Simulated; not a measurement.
**AlPt3C (Pm-3m): a soft mode frozen in**

Which phase does AlPt3C (Pm-3m) fall into along its unstable mode, and how much energy does it gain?

Method: DFT PBEsol, scalar-relativistic, plane waves, PAW; PAW set soft_1.

## 1. Starting point

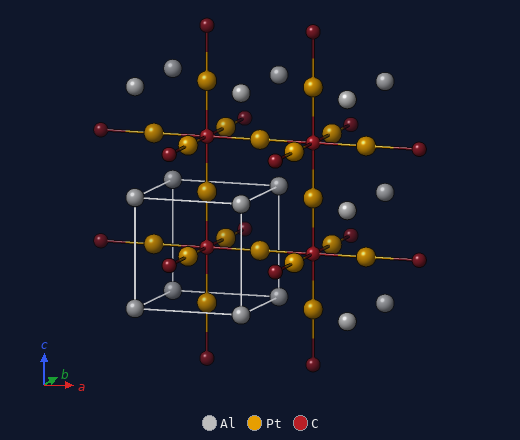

The starting structure, seen slightly off an axis (aluminium light grey, platinum orange, carbon red). 2×1×2 cells are drawn. Some periodic images of atoms are drawn too.

## 2. Phonons on a q mesh

The cell comes from relaxations at this level that are not shown. Stability and thermal properties need the whole zone. Linear response on a 4×4×4 q mesh gives force constants as far as a supercell of that size would.

Contents of input.yaml:

```yaml
crystal:
  lattice:
    - [4.1327502067, 0.0, 0.0]
    - [0.0, 4.1327502067, 0.0]
    - [0.0, 0.0, 4.1327502067]
  atoms:
    - { symbol: Al, position: [0.0, 0.0, 0.0] }
    - { symbol: Pt, position: [0.0, 0.5, 0.5] }
    - { symbol: Pt, position: [0.5, 0.0, 0.5] }
    - { symbol: Pt, position: [0.5, 0.5, 0.0] }
    - { symbol: C, position: [0.5, 0.5, 0.5] }
kpoints:
  mp_grid: { grid: [8, 8, 8] }
hamiltonian:
  xc: pbesol
  pseudopotentials: { kind: paw, paw: { folder: soft_1 }, xc_functional: pbe }
scf:
  occupations: { method: methfessel_paxton, width: 0.2 }
output:
  eigenvalues: true
phonons:
  method: dfpt
  qmesh: [4, 4, 4]
  temperatures: { t_max: 1000, t_step: 50 }
  qpath:
    path:
      - [[0.0, 0.0, 0.0], [0.0, 0.5, 0.0], [0.5, 0.5, 0.0], [0.0, 0.0, 0.0], [0.5, 0.5, 0.5], [0.0, 0.5, 0.0]]
      - [[0.5, 0.5, 0.5], [0.5, 0.5, 0.0]]
    npoints: 10
```

Command:

```
> dft run input.yaml --threads 4 --pin off --max-ram 10240MiB --backend cpu --events-out ev --progress --plain --runs-dir out
```

Numbers of over 12 decimals in the logs are rounded to 6 here.

Log:

```text
Engine: dft, x86_64-unknown-linux-gnu
Pseudopotentials: kind: paw
Pseudopotential: Al, paw, valence charge 3, recommended cutoff 420 eV (normal), soft_1/Al.paw
Pseudopotential: Pt, paw, valence charge 18, recommended cutoff 420 eV (normal), soft_1/Pt.paw
Pseudopotential: C, paw, valence charge 4, recommended cutoff 420 eV (normal), soft_1/C.paw
Functional definition: PBEsol
  exchange = pbesol_x
  correlation = pbesol_c
Crystal: 5 atoms, lattice volume = 70.586 Å³
Basis set: ecut = 420 eV, 1357 PW (Γ), exchange–correlation on 60×60×60 points (8 copies of the dense FFT grid, shifted against one another)
Bands: 37, of which v1, the nominal top of the filled ones, is band 31 counted from 1 (30 counted from 0)
Symmetry: 48 space group operations
k-points: 35 of 512
Non-local potential: Al, projectors of the file, l = 0: 2, l = 1: 2, l = 2: 1
Non-local potential: Pt, projectors of the file, l = 0: 3, l = 1: 2, l = 2: 2, l = 3: 1
Non-local potential: C, projectors of the file, l = 0: 2, l = 1: 2, l = 2: 1
PAW form: soft (Blöchl's): semilocal exchange-correlation on the pseudo side does not see the compensation charge
PAW frozen core: Al, regenerated for the run's functional, and the local potential with it (the file was generated under x = pbe(κ = 0.804, μ = 0.219515), c = pbe(β = 0.066725))
PAW frozen core: Pt, regenerated for the run's functional, and the local potential with it (the file was generated under x = pbe(κ = 0.804, μ = 0.219515), c = pbe(β = 0.066725))
PAW frozen core: C, regenerated for the run's functional, and the local potential with it (the file was generated under x = pbe(κ = 0.804, μ = 0.219515), c = pbe(β = 0.066725))
PAW one-centre angular grid: Al, 110 points (default); XC on 64 Gauss nodes
PAW one-centre angular grid: Pt, 590 points (default); XC on 64 Gauss nodes
PAW one-centre angular grid: C, 110 points (default); XC on 64 Gauss nodes
Initial density: superposition of atomic densities (chi_scale 0.1, normalization cell, long waves kept (reshape's long-wave potential 0.00 eV rms))
Initial wavefunctions: pseudopotential atomic-orbital guess
Functional: x = pbesol(κ = 0.804, μ = 0.123457), c = pbesol(β = 0.046)
SCF iter   1: F=—  HF=-37928.389715 eV  |F-HF|=—  |Δ(HF+E_count)|=         —  Δρ=9.89e-2  dr2=7.82e0  ethr=3.10e-3  ⟨swp⟩=5.1  Hψ=4344  notcnv=0
preconditioner: auto → Kerker (q_TF=auto, 2.663 Å⁻¹)  [metal: Δε(μ)=0.041 eV  Ē_g=7.944 eV  σ=0.200 eV  W_gap=0.17  n_scr=26 (ndim 8)  ℏωp=26.9 eV  f_vac=0.000  D(μ)=3.77/eV (n_scr^D=32)]
SCF iter   2: F=—  HF=-37926.954184 eV  |F-HF|=—  |Δ(HF+E_count)|=    1.44e0  S|Δr|=    0.00e0  Δρ=4.96e-2  dr2=1.98e0  ethr=3.10e-3  ⟨swp⟩=2.1  Hψ=2190  notcnv=0  defer=31
SCF iter   3: F=—  HF=-37926.456766 eV  |F-HF|=—  |Δ(HF+E_count)|=   4.97e-1  S|Δr|=    0.00e0  Δρ=7.43e-3  dr2=3.25e-2  ethr=3.10e-3  ⟨swp⟩=2.0  Hψ=2098  notcnv=0  defer=31
SCF iter   4: F=—  HF=-37926.449539 eV  |F-HF|=—  |Δ(HF+E_count)|=   7.23e-3  S|Δr|=    0.00e0  Δρ=1.32e-3  dr2=1.27e-3  ethr=5.32e-5  ⟨swp⟩=1.1  Hψ=1592  notcnv=0  defer=29
SCF iter   5: F=—  HF=-37926.449261 eV  |F-HF|=—  |Δ(HF+E_count)|=   2.78e-4  S|Δr|=    0.00e0  Δρ=3.60e-4  dr2=1.15e-4  ethr=2.08e-6  ⟨swp⟩=2.1  Hψ=1714  notcnv=0  defer=29
SCF iter   6: F=—  HF=-37926.449218 eV  |F-HF|=—  |Δ(HF+E_count)|=   4.28e-5  S|Δr|=    0.00e0  Δρ=6.23e-5  dr2=3.13e-6  ethr=1.88e-7  ⟨swp⟩=2.0  Hψ=1597  notcnv=0  defer=29
SCF iter   7: F=—  HF=-37926.449219 eV  |F-HF|=—  |Δ(HF+E_count)|=   8.02e-7  S|Δr|=    0.00e0  Δρ=1.23e-5  dr2=1.11e-7  ethr=5.13e-9  ⟨swp⟩=2.0  Hψ=1763  notcnv=0  defer=29
SCF iter   8: F=—  HF=-37926.449219 eV  |F-HF|=—  |Δ(HF+E_count)|=   1.52e-8  S|Δr|=    0.00e0  Δρ=2.13e-6  dr2=3.29e-9  ethr=1.81e-10  ⟨swp⟩=2.0  Hψ=1852  notcnv=0  defer=29
SCF iter   9: F=—  HF=-37926.449219 eV  |F-HF|=—  |Δ(HF+E_count)|=  2.76e-10  S|Δr|=    0.00e0  Δρ=4.44e-7  dr2=2.95e-10  ethr=5.39e-12  ⟨swp⟩=2.5  Hψ=2051  notcnv=0  defer=29
SCF iter  10: F=—  HF=-37926.449219 eV  |F-HF|=—  |Δ(HF+E_count)|=  6.55e-11  S|Δr|=    0.00e0  Δρ=9.67e-8  dr2=1.52e-11  ethr=1.00e-12  ⟨swp⟩=1.2  Hψ=1269  notcnv=0  defer=29
SCF iter  11: F=-37926.449219 eV  HF=-37926.449219 eV  |F-HF|=7.28e-12  |Δ(HF+E_count)|=    0.00e0  S|Δr|=    0.00e0  Δρ=2.36e-8  dr2=3.77e-13  ethr=1.00e-12  ⟨swp⟩=9.5  Hψ=5450  notcnv=0
SCF 1 converged in 11 iterations: F = -37926.449219 eV  dr2 = 3.77e-13
  greatest PAW one-centre occupation: 1.000 electrons in one spin orbital (limit 2), on the Pt atom at site 3 (counted from 0), in its partial waves of l = 0
phonons: the bands overlap, so this run is a metal and interpolates without the dipole-dipole term. If the crystal is really an insulator or semiconductor, its LO-TO splitting is missing
NSCF: frozen V_eff on 35 k-points
NSCF: frozen V_eff on 125 k-points
DFPT response loops at q = (0, 0, 0) (fractional): preconditioner auto → Kerker (q_TF=auto, 2.663 Å⁻¹) (partly filled bands, converged f_vac=0.000); β = 1.00, the filter's whole step (`scf.mixing.beta` (0.50) is not read by the response loops under this deck's `scf.mixing.preconditioner`; to damp them name `kerker` or `kerker_dos`, under which they read `scf.mixing.beta`, and type it under 1.00, their step now; both keys bind the ground state too); Broyden in place of MSR1
NSCF: frozen V_eff on 400 k-points
DFPT response loops at q = (0, 0, 0.25) (fractional): mixed as the last ones told, above
NSCF: frozen V_eff on 250 k-points
DFPT response loops at q = (0, 0, -0.5) (fractional): mixed as the last ones told, above
NSCF: frozen V_eff on 640 k-points
DFPT response loops at q = (0, 0.25, 0.25) (fractional): mixed as the last ones told, above
NSCF: frozen V_eff on 400 k-points
DFPT response loops at q = (0, 0.25, -0.5) (fractional): mixed as the last ones told, above
NSCF: frozen V_eff on 250 k-points
DFPT response loops at q = (0, -0.5, -0.5) (fractional): mixed as the last ones told, above
NSCF: frozen V_eff on 1024 k-points
DFPT response loops at q = (0.25, 0.25, 0.25) (fractional): mixed as the last ones told, above
NSCF: frozen V_eff on 640 k-points
DFPT response loops at q = (0.25, 0.25, -0.5) (fractional): mixed as the last ones told, above
NSCF: frozen V_eff on 400 k-points
DFPT response loops at q = (0.25, -0.5, -0.5) (fractional): mixed as the last ones told, above
NSCF: frozen V_eff on 250 k-points
DFPT response loops at q = (-0.5, -0.5, -0.5) (fractional): mixed as the last ones told, above
SCF converged after 11 iterations
Stability not checked: this state was not tested for a lower state beside it, because cold or Methfessel-Paxton smearing, or corrected tetrahedra, fill the levels in a way that the test cannot read (fill_not_monotonic; see scf.lower_state_search)
Free energy (F): -37926.449219 eV
Harris-Foulkes:  -37926.449219 eV  (|F-HF|=7.28e-12)
Internal energy: -37926.444465 eV  (E = F + TS)
E sigma→0 (E₀):  -37926.448030 eV
Entropy (-TS):   -0.004753 eV (-0.951 meV/atom)
Fermi energy:    18.302395 eV
--- Per-component energies (eV) ---
  E_band       = -616.201419
  E_kinetic    = 1904.397736
  E_local      = -6262.379771  (includes V_loc(G=0)·N_el)
  E_nonlocal   = 655.010104
  E_hartree    = 2479.120292
  E_xc         = -777.401753
  E_vxc        = -900.318753  (∫ρ·V_xc dr)
  E_paw        = -28590.589176  (= ΣΔE_a)
  E_vpaw       = -971.154532  (= ΣTr[D̂ρ^β])
  E_aug_tail   = 0.003225  (compensation charges beyond the density's cutoff)
  E_ewald      = -7335.506457
  E_core_change = 0.901333  (= ΣΔE_core)
  E_smearing   = -0.004753  (= −TS)
  E_closure    = -0.000000  (closes the sum)
  Σ components = -37926.449219   (vs F -37926.449219, Δ=0.00e0)
--- Band table (eV; the first three rows and the last of 35) ---
  k-point 0: bands = [... 27 lower, 17.3613, 17.3866, 17.3866, 17.3866, 19.4360, 19.4360, 19.4360, 21.0105, ... 2 higher]
  k-point 1: bands = [... 27 lower, 17.2216, 17.3870, 17.4786, 17.4786, 19.2225, 19.6929, 19.6929, 21.3439, ... 2 higher]
  k-point 2: bands = [... 27 lower, 16.8195, 17.3878, 17.7055, 17.7055, 19.3270, 20.3977, 20.3977, 21.4731, ... 2 higher]
  k-point 34: bands = [... 27 lower, 15.8710, 17.1705, 17.1705, 17.1705, 19.3489, 19.3489, 19.3489, 19.7042, ... 2 higher]
--- Phonons (Γ-DFPT): 4 representative perturbations + reference (Σ response iterations 14) ---
  ASR residual: 1.472e-5 → 0.000e0 eV/Å²; symmetrization residual: 4.177e-6 eV/Å²
  ASR residual per site (eV/Å²): 9.80e-6 1.47e-5 1.47e-5 1.47e-5 5.05e-6
  Γ frequencies (cm⁻¹): -94.11 -94.11 -94.11 -70.75 -70.75 -70.75 0.00 0.00 0.00 75.33 75.33 75.33 437.22 437.22 437.22
--- Phonons (arbitrary-q DFPT): 10 irreducible q on the 4×4×4 mesh ---
  q = [0.0000, 0.0000, 0.0000] (star 1, of the zone-centre solve; hermiticity 5.30e-7, symmetrization 1.87e-12): -94.11 -94.11 -94.11 -70.75 -70.75 -70.75 -0.00 -0.00 0.00 75.33 75.33 75.33 437.22 437.22 437.22
  q = [0.0000, 0.0000, 0.2500] (star 6, 9 solved perturbations in 1560 linear systems a pass and spin channel, the states on 200 of 512 k-point pairs; hermiticity 4.97e-7, symmetrization 1.04e-12): -94.62 -92.31 -92.31 -67.81 -67.81 -49.36 23.03 23.03 86.39 86.39 120.66 127.54 427.93 427.93 577.60
  q = [0.0000, 0.0000, -0.5000] (star 3, 9 solved perturbations in 975 linear systems a pass and spin channel, the states on 125 of 512 k-point pairs; hermiticity 4.07e-7, symmetrization 3.66e-13): -96.69 -94.63 -94.63 -70.13 -70.13 -44.51 38.82 38.82 92.79 92.79 146.98 171.75 411.30 411.30 683.65
  q = [0.0000, 0.2500, 0.2500] (star 12, 9 solved perturbations in 2460 linear systems a pass and spin channel, the states on 320 of 512 k-point pairs; hermiticity 4.94e-7, symmetrization 1.24e-13): -107.71 -97.81 -92.87 -79.28 -70.47 -66.62 36.85 79.38 98.05 113.73 133.60 151.44 418.86 566.30 582.78
  q = [0.0000, 0.2500, -0.5000] (star 12, 15 solved perturbations on 200 of 512 k-point pairs; hermiticity 4.70e-7, symmetrization 2.75e-14): -108.26 -106.62 -103.26 -89.20 -66.61 -65.12 45.25 98.73 108.40 110.61 149.09 172.67 415.25 570.50 679.67
  q = [0.0000, -0.5000, -0.5000] (star 3, 9 solved perturbations in 975 linear systems a pass and spin channel, the states on 125 of 512 k-point pairs; hermiticity 3.99e-7, symmetrization 1.51e-13): -121.60 -121.60 -111.16 -111.16 -82.03 -15.72 43.57 107.16 119.36 122.15 122.15 187.93 424.10 681.27 681.27
  q = [0.2500, 0.2500, 0.2500] (star 8, 4 solved perturbations in 1376 linear systems a pass and spin channel, the states on 512 of 512 k-point pairs; hermiticity 3.07e-7, symmetrization 3.02e-13): -113.75 -97.68 -94.91 -94.91 -76.36 -76.36 83.25 83.25 108.18 108.18 141.04 171.52 560.51 581.80 581.80
  q = [0.2500, 0.2500, -0.5000] (star 12, 9 solved perturbations in 2460 linear systems a pass and spin channel, the states on 320 of 512 k-point pairs; hermiticity 4.12e-7, symmetrization 2.99e-13): -104.52 -102.09 -101.21 -100.37 -82.62 -69.51 93.38 98.36 99.45 122.60 131.21 190.00 571.64 582.20 677.40
  q = [0.2500, -0.5000, -0.5000] (star 6, 9 solved perturbations in 1560 linear systems a pass and spin channel, the states on 200 of 512 k-point pairs; hermiticity 4.06e-7, symmetrization 2.54e-13): -103.30 -103.30 -95.67 -95.67 -77.66 -74.87 94.87 105.35 105.65 109.52 109.52 206.71 579.67 676.05 676.05
  q = [-0.5000, -0.5000, -0.5000] (star 1, 4 solved perturbations in 350 linear systems a pass and spin channel, the states on 125 of 512 k-point pairs; hermiticity 3.98e-7, symmetrization 1.18e-12): -78.23 -78.23 -78.23 -67.66 -67.66 -67.66 88.74 88.74 88.74 100.24 100.24 223.99 673.62 673.62 673.62
  sum rule: each row above includes the acoustic sum rule's correction from the zone centre's row sums; it moved no ω² by more than (0.34 cm⁻¹)²
  mesh force constants: q→R imaginary residual 5.71e-19; ASR residual 1.472e-5 → 0.000e0 eV/Å²; symmetrization residual 2.309e-14 eV/Å²
  interpolated dispersion: 62 rows × 15 modes
  density of states and harmonic sums: on the 16×16×16 q-mesh, interpolated from the force constants of a 4×4×4 supercell (no non-analytic term)
  largest difference from the sums on the solved wave vectors: F 3.28e-3 eV, S 9.00e-6 and C_V 3.48e-6 eV/K
  zero-point energy: 0.145623 eV/cell   skipped modes (ω ≤ 0): 996, of them read as no rigid motion or as one in doubt: 993 (6.006e0 modes/cell left out, lowest -121.60 cm⁻¹)   left out of the sums: 4.00e-1 of the cell's modes: C_V's classical limit lies that fraction below 3 k_B per atom; for a crystal, a wire or a layer, F and S can be off by more, and a phonons.interpolated_qmesh denser along its periods is the remedy for the sampling
```

The job ended after 11 min (4 threads of Intel Xeon Platinum 8488C (Sapphire Rapids), shared host; peak memory 3 GiB; 41 min of CPU time).

Reading the cycles: dr2 is the Hartree energy of the density residual (eV), the measure of convergence; HF is the Harris–Foulkes estimate of the energy, which meets the free energy F at convergence.

This step gave:

| Quantity | Value |
| --- | --- |
| volume per atom | 14.12 Å³ |
| gap on the k-mesh | 0 eV |
| sum-rule residual before enforcement | 1.47e-5 eV/Å² |
| lowest frequency on the path | -121.6 cm⁻¹ |
| point group | m-3m |
| highest frequency on the path or at a solved wavevector | 683.7 cm⁻¹ |
| highest optical mode at the zone centre (no LO-TO term) | 437.2 cm⁻¹ |
| lowest optical zone-centre mode | -94.11 cm⁻¹ |
| lowest mode on the q mesh (acoustic modes at Γ apart) | -121.6 cm⁻¹ |

Frequencies (cm⁻¹) solved at each irreducible wavevector; negative means imaginary. Frequencies by wavevector, by row:

| q in reciprocal lattice units | star | mode 1 | mode 2 | mode 3 | mode 4 | mode 13 | mode 14 | mode 15 |
| --- | --- | --- | --- | --- | --- | --- | --- | --- |
| 0 0 0 | 1 | -94.1 | -94.1 | -94.1 | -70.8 | 437.2 | 437.2 | 437.2 |
| 0 0 0.25 | 6 | -94.6 | -92.3 | -92.3 | -67.8 | 427.9 | 427.9 | 577.6 |
| 0 0 -0.5 | 3 | -96.7 | -94.6 | -94.6 | -70.1 | 411.3 | 411.3 | 683.6 |
| 0 0.25 0.25 | 12 | -107.7 | -97.8 | -92.9 | -79.3 | 418.9 | 566.3 | 582.8 |
| 0 0.25 -0.5 | 12 | -108.3 | -106.6 | -103.3 | -89.2 | 415.2 | 570.5 | 679.7 |
| 0 -0.5 -0.5 | 3 | -121.6 | -121.6 | -111.2 | -111.2 | 424.1 | 681.3 | 681.3 |
| 0.25 0.25 0.25 | 8 | -113.8 | -97.7 | -94.9 | -94.9 | 560.5 | 581.8 | 581.8 |
| 0.25 0.25 -0.5 | 12 | -104.5 | -102.1 | -101.2 | -100.4 | 571.6 | 582.2 | 677.4 |
| 0.25 -0.5 -0.5 | 6 | -103.3 | -103.3 | -95.7 | -95.7 | 579.7 | 676 | 676 |
| -0.5 -0.5 -0.5 | 1 | -78.2 | -78.2 | -78.2 | -67.7 | 673.6 | 673.6 | 673.6 |

Interpolated from a 4×4×4 q mesh. The phonon branches at the labelled points (cm⁻¹):

| point | branch 1 | branch 2 | branch 3 | branch 4 | branch 12 | branch 13 | branch 14 | branch 15 |
| --- | --- | --- | --- | --- | --- | --- | --- | --- |
| Γ | -94 | -94 | -94 | -71 | 75 | 437 | 437 | 437 |
| X | -97 | -95 | -95 | -70 | 172 | 411 | 411 | 684 |
| M | -122 | -122 | -111 | -111 | 188 | 424 | 681 | 681 |
| Γ | -94 | -94 | -94 | -71 | 75 | 437 | 437 | 437 |
| R | -78 | -78 | -78 | -68 | 224 | 674 | 674 | 674 |
| X | -97 | -95 | -95 | -70 | 172 | 411 | 411 | 684 |
| jump to R | -78 | -78 | -78 | -68 | 224 | 674 | 674 | 674 |
| M | -122 | -122 | -111 | -111 | 188 | 424 | 681 | 681 |

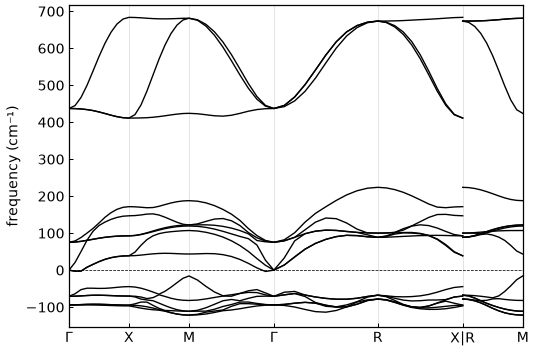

Phonon branches along the path.

Symmetry leaves 10 wavevectors to solve. The lowest mode among them, the acoustic zeros apart, lies at q = (0, -0.5, -0.5) and is imaginary, 121.6i cm⁻¹, so the energy falls along it.

## 3. The mode frozen in, largest atomic shift 0 Å

The mode followed lies at q = (0, -0.5, -0.5) with frequency 121.6i cm⁻¹ and is 2-fold degenerate, the softest among the wavevectors solved. At small amplitude the distorted cell has space group no. 53 by a symmetry search on the positions. The undistorted cell that holds it gives the zero of energy on the same k mesh.

System of this step: AlPt3C. It takes space group Pm-3m (No. 221, cubic). The conventional cell has a = 4.133 Å, b = 4.133 Å, c = 4.133 Å, α = 90.00°, β = 90.00°, γ = 90.00°. Nearest to Al lie 12 Pt at 2.92 Å. Pt has 2 C at 2.07 Å and 4 Al at 2.92 Å and 8 Pt at 2.92 Å nearest. Nearest to Pt lie 2 C at 2.07 Å and 4 Al at 2.92 Å and 8 Pt at 2.92 Å. C has 6 Pt at 2.07 Å nearest. Farther neighbours are not listed.

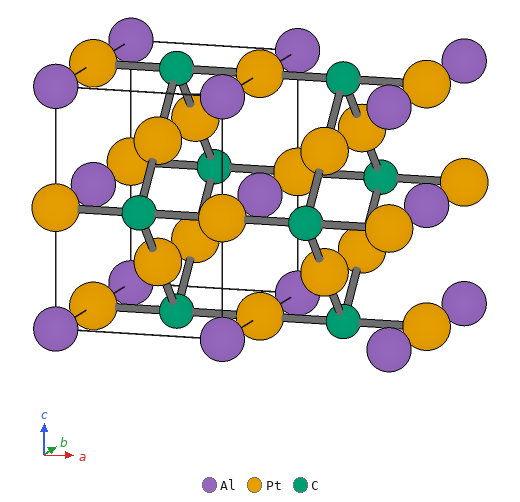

The cell of this step (aluminium purple, platinum orange, carbon teal). 2×1×1 cells are drawn. Some periodic images of atoms are drawn too.

Contents of input.yaml:

```yaml
crystal:
  lattice:
    - [-4.1327502067, 0.0, 0.0]
    - [0.0, -4.1327502067, -4.1327502067]
    - [0.0, -4.1327502067, 4.1327502067]
  atoms:
    - { symbol: Al, position: [1.0, 1.0, 0.0] }
    - { symbol: Al, position: [1.0, 0.5, 0.5] }
    - { symbol: Pt, position: [0.0, 0.0, 0.5] }
    - { symbol: Pt, position: [0.0, 0.5, 0.0] }
    - { symbol: Pt, position: [0.5, 0.25, 0.75] }
    - { symbol: Pt, position: [0.5, 0.75, 0.25] }
    - { symbol: Pt, position: [0.5, 0.25, 0.25] }
    - { symbol: Pt, position: [0.5, 0.75, 0.75] }
    - { symbol: C, position: [0.5, 0.0, 0.5] }
    - { symbol: C, position: [0.5, 0.5, 0.0] }
kpoints:
  mp_grid: { grid: [10, 6, 6] }
hamiltonian:
  xc: pbesol
  pseudopotentials: { kind: paw, paw: { folder: soft_1 }, xc_functional: pbe }
scf:
  occupations: { method: methfessel_paxton, width: 0.2 }
output:
  forces: true
  stress: true
  eigenvalues: true
```

Log:

```text
[...]
Crystal: 10 atoms, lattice volume = 141.172 Å³
Basis set: ecut = 420 eV, 2729 PW (Γ), exchange–correlation on 60×80×80 points (8 copies of the dense FFT grid, shifted against one another)
Bands: 74, of which v1, the nominal top of the filled ones, is band 61 counted from 1 (60 counted from 0)
Symmetry: 32 space group operations
[...]
k-points: 60 of 360
[...]
k-point 0: bands = [... 57 lower, 17.3930, 17.3934, 17.3934, 17.8933, 17.8933, 19.3360, 19.4341, 19.4345, ... 9 higher]
  k-point 1: bands = [... 57 lower, 17.3123, 17.5250, 17.5555, 17.9030, 18.1112, 19.1247, 19.2271, 19.6616, ... 9 higher]
  k-point 2: bands = [... 57 lower, 17.0781, 17.7990, 17.9220, 17.9688, 18.5130, 18.8015, 18.9200, 20.2869, ... 9 higher]
  k-point 59: bands = [... 57 lower, 16.5873, 17.8935, 17.8935, 17.8944, 17.8944, 19.3355, 19.3355, 20.4506, ... 9 higher]
[key lines of the parts left out:]
SCF converged after 8 iterations
Free energy (F): -75852.899379 eV
Fermi energy:    18.349991 eV
P = ⅓ Tr σ = -0.0216 GPa (-0.216 kbar)
```

Elapsed: 5.5 s, on 4 threads; peak memory 0.86 GiB.

This step gave:

* pressure: -0.02162 GPa
* energy from the undistorted cell: 0 meV/atom

The run ends at a pressure of -0.02 GPa.

(Continued in part 2 of 3.)

[Logs are printed without paths, hosts, clocks, repeated set-up lines and the standing remarks that a program may print on its own settings, such as how far it seeks lower states.]

[Hosts, paths, dates, database ids (printed as entryN), source tags and the programs' standing remarks are cut or masked in the printed files.]
